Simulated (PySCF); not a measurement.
## Geometry relaxation, with input and output: C₂HF₂ (charge +1)

System: C₂HF₂, charge +1, SMILES FC=C=[F+].
Method: PBE0-D3(BJ)/def2-SVP geometry optimisation, gas phase (PySCF 2.14.0).

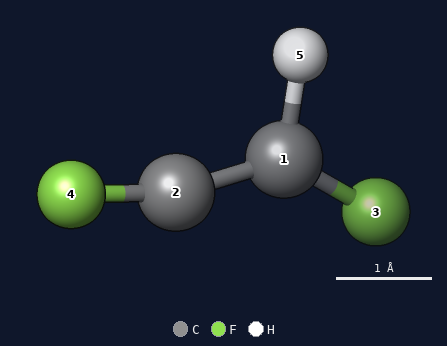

*The structure as given in the input (ball-and-stick view, seen at a tilt; atoms are numbered from 1 in the order of the input).*

## Input
```
{"job": {"xc": "PBE0", "basis": "def2-SVP", "d3": "d3bj", "grid": 1, "kind": "geom"}, "charge": 1, "multiplicity": 1}
C     -0.325586    -0.535323     0.001301
C     -0.553466     0.717517     0.018136
F     -1.013021    -1.612811     0.025732
F     -0.446906     1.935302     0.019834
H      0.793568    -0.709214    -0.050905
```

The first line tells a small driver script what to run in PySCF; the rest is the geometry in Å.

Run as:
```bash
OMP_NUM_THREADS=1 python <driver script> task.json out
```

## Output
```
step   0  E = -275.50838568  max force = 0.043816
step   1  E = -275.50967763  max force = 0.013818
step   2  E = -275.51024883  max force = 0.009091
step   3  E = -275.51115020  max force = 0.004027
step   4  E = -275.51120551  max force = 0.003763
step   5  E = -275.51128650  max force = 0.001766
step   6  E = -275.51133306  max force = 0.001579
step   7  E = -275.51140335  max force = 0.001356
step   8  E = -275.51144425  max force = 0.000706
step   9  E = -275.51146503  max force = 0.000475
step  10  E = -275.51146996  max force = 0.000573
step  11  E = -275.51148275  max force = 0.000538
step  12  E = -275.51148659  max force = 0.000337
optimisation converged
```

## Trajectory as extended XYZ (Å, eV, eV/Å), 13 frames, from step=0 to step=12
```
5
Properties=species:S:1:pos:R:3:forces:R:3 step=0 energy=-7496.96504
C    -0.3256   -0.5353    0.0013    0.6956  -2.2531  -0.0510
C    -0.5535    0.7175    0.0181    0.2110   2.2053   0.0009
F    -1.0130   -1.6128    0.0257   -0.4016   0.3468   0.0285
F    -0.4469    1.9353    0.0198   -0.2870  -0.8741   0.0082
H     0.7936   -0.7092   -0.0509   -0.2179   0.5751   0.0135
5
Properties=species:S:1:pos:R:3:forces:R:3 step=1 energy=-7497.00019
C    -0.2225   -0.5679    0.0196    0.2229   0.1765   0.4889
C    -0.5286    0.6916   -0.0311   -0.7105   0.2494  -0.1341
F    -0.9681   -1.5790    0.2428    0.1451  -0.1113  -0.1662
F    -0.7149    1.8504   -0.3173    0.2031   0.0943  -0.0296
H     0.8892   -0.5997    0.0997    0.1395  -0.4090  -0.1590
5
Properties=species:S:1:pos:R:3:forces:R:3 step=2 energy=-7497.01573
C    -0.2342   -0.5494    0.0974    0.4191   0.2143  -0.4279
C    -0.5545    0.7095   -0.0076   -0.4258  -0.4675  -0.0553
F    -0.9331   -1.6113    0.2018   -0.0881   0.1771   0.2235
F    -0.7068    1.8594   -0.3476    0.1376   0.1393   0.1204
H     0.8836   -0.6128    0.0696   -0.0428  -0.0632   0.1393
5
Properties=species:S:1:pos:R:3:forces:R:3 step=3 energy=-7497.04026
C    -0.2094   -0.5481    0.0701    0.2071   0.0246  -0.0710
C    -0.5728    0.6999   -0.0221    0.0293   0.1479  -0.1317
F    -0.9427   -1.5795    0.2231   -0.0423  -0.1667   0.0786
F    -0.7279    1.8589   -0.3322   -0.0189  -0.0171   0.0899
H     0.9079   -0.6358    0.0746   -0.1753   0.0113   0.0342
5
Properties=species:S:1:pos:R:3:forces:R:3 step=4 energy=-7497.04177
C    -0.2134   -0.5500    0.0486    0.0165   0.0474   0.1935
C    -0.5767    0.7006   -0.0353   -0.0100  -0.0855  -0.0860
F    -0.9228   -1.5942    0.2419   -0.0390   0.0378  -0.0701
F    -0.7305    1.8662   -0.3188   -0.0068  -0.0333   0.0338
H     0.8984   -0.6272    0.0772    0.0393   0.0337  -0.0712
5
Properties=species:S:1:pos:R:3:forces:R:3 step=5 energy=-7497.04397
C    -0.2075   -0.5490    0.0581   -0.0238   0.0317   0.0762
C    -0.5785    0.6980   -0.0329    0.0077  -0.0316  -0.0908
F    -0.9227   -1.5923    0.2348    0.0033   0.0022  -0.0118
F    -0.7409    1.8617   -0.3179   -0.0158  -0.0056   0.0502
H     0.9046   -0.6230    0.0714    0.0287   0.0033  -0.0238
5
Properties=species:S:1:pos:R:3:forces:R:3 step=6 energy=-7497.04524
C    -0.1992   -0.5474    0.0624   -0.0456   0.0198   0.0182
C    -0.5857    0.6937   -0.0356    0.0278  -0.0142  -0.0812
F    -0.9092   -1.5959    0.2323    0.0256  -0.0117   0.0134
F    -0.7644    1.8577   -0.3077   -0.0225   0.0107   0.0516
H     0.9136   -0.6126    0.0621    0.0147  -0.0045  -0.0019
5
Properties=species:S:1:pos:R:3:forces:R:3 step=7 energy=-7497.04715
C    -0.1735   -0.5415    0.0671   -0.0698  -0.0504  -0.0636
C    -0.6123    0.6782   -0.0482    0.0329   0.0369  -0.0468
F    -0.8518   -1.6135    0.2292    0.0563  -0.0184   0.0508
F    -0.8476    1.8427   -0.2648   -0.0148   0.0483   0.0286
H     0.9403   -0.5704    0.0302   -0.0046  -0.0164   0.0309
5
Properties=species:S:1:pos:R:3:forces:R:3 step=8 energy=-7497.04826
C    -0.1741   -0.5415    0.0646   -0.0313  -0.0337  -0.0256
C    -0.6162    0.6768   -0.0543    0.0104  -0.0095  -0.0329
F    -0.8404   -1.6194    0.2359    0.0297   0.0127   0.0274
F    -0.8545    1.8429   -0.2597   -0.0010   0.0363   0.0176
H     0.9402   -0.5635    0.0271   -0.0078  -0.0059   0.0135
5
Properties=species:S:1:pos:R:3:forces:R:3 step=9 energy=-7497.04883
C    -0.1758   -0.5419    0.0623   -0.0037  -0.0035   0.0244
C    -0.6192    0.6751   -0.0639   -0.0047  -0.0171  -0.0219
F    -0.8323   -1.6228    0.2476   -0.0056   0.0126  -0.0007
F    -0.8563    1.8440   -0.2565    0.0106   0.0051   0.0069
H     0.9386   -0.5589    0.0241    0.0034   0.0029  -0.0087
5
Properties=species:S:1:pos:R:3:forces:R:3 step=10 energy=-7497.04896
C    -0.1779   -0.5424    0.0633    0.0063   0.0066   0.0295
C    -0.6183    0.6750   -0.0684   -0.0074  -0.0163  -0.0181
F    -0.8346   -1.6221    0.2532   -0.0125   0.0099  -0.0054
F    -0.8508    1.8455   -0.2576    0.0118  -0.0032   0.0055
H     0.9365   -0.5606    0.0231    0.0018   0.0030  -0.0115
5
Properties=species:S:1:pos:R:3:forces:R:3 step=11 energy=-7497.04931
C    -0.1870   -0.5442    0.0694    0.0246   0.0219   0.0277
C    -0.6118    0.6753   -0.0857   -0.0105   0.0087  -0.0065
F    -0.8514   -1.6156    0.2740   -0.0218  -0.0062  -0.0122
F    -0.8219    1.8522   -0.2632    0.0081  -0.0228   0.0028
H     0.9272   -0.5723    0.0190   -0.0004  -0.0017  -0.0117
5
Properties=species:S:1:pos:R:3:forces:R:3 step=12 energy=-7497.04942
C    -0.1900   -0.5445    0.0727    0.0173   0.0132   0.0115
C    -0.6081    0.6761   -0.0908   -0.0031   0.0118  -0.0027
F    -0.8612   -1.6114    0.2789   -0.0124  -0.0079  -0.0067
F    -0.8095    1.8549   -0.2643    0.0015  -0.0135   0.0028
H     0.9239   -0.5795    0.0170   -0.0033  -0.0036  -0.0050
```

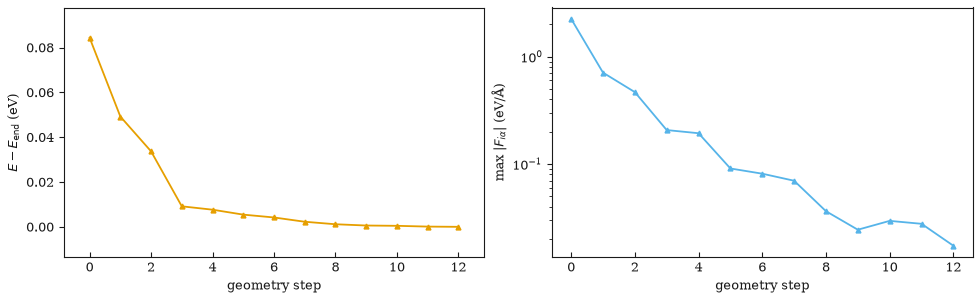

*Progress of the relaxation, step by step (steps are counted from 0).*

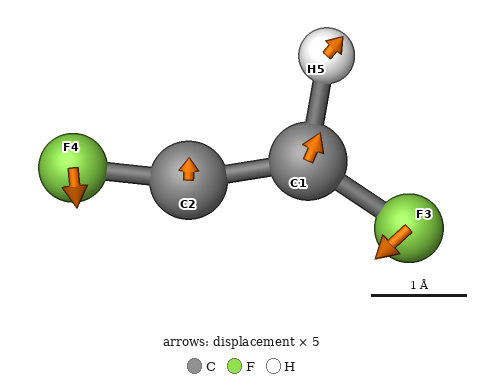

*The starting structure with the displacements as orange arrows, magnified 5 times (ball-and-stick view, seen at a tilt). The two geometries are laid on each other by the best rigid fit.*

F3 moves most after the best rigid fit: 0.099 Å. By element the largest moves are F 0.099 Å, C 0.068 Å, H 0.055 Å. Among the contacts that change: C1–C2 1.274 → 1.301 Å, C1–H5 1.134 → 1.116 Å, C2–F4 1.222 → 1.208 Å. Among the angles that change: C2–C1–F3 137.1° → 129.4°, F3–C1–H5 113.7° → 120.4°, C1–C2–F4 164.7° → 170.8°. After 12 geometry steps the energy has fallen by 0.084 eV. Largest force component: 2.3 eV/Å at the start, 0.017 eV/Å at the end. (Atoms are counted from 1 in the order of the input.)

## Summary

| quantity | value |
| --- | --- |
| outcome | converged |
| total energy | −275.511487 hartree |
| point group | Cs |
| hardware | 1 CPU thread, shared host |
| wall time | 13 s |
| peak memory | 0.38 GiB |

Hardware used: one thread of Intel Xeon 6975P-C. The machine was shared with other jobs.
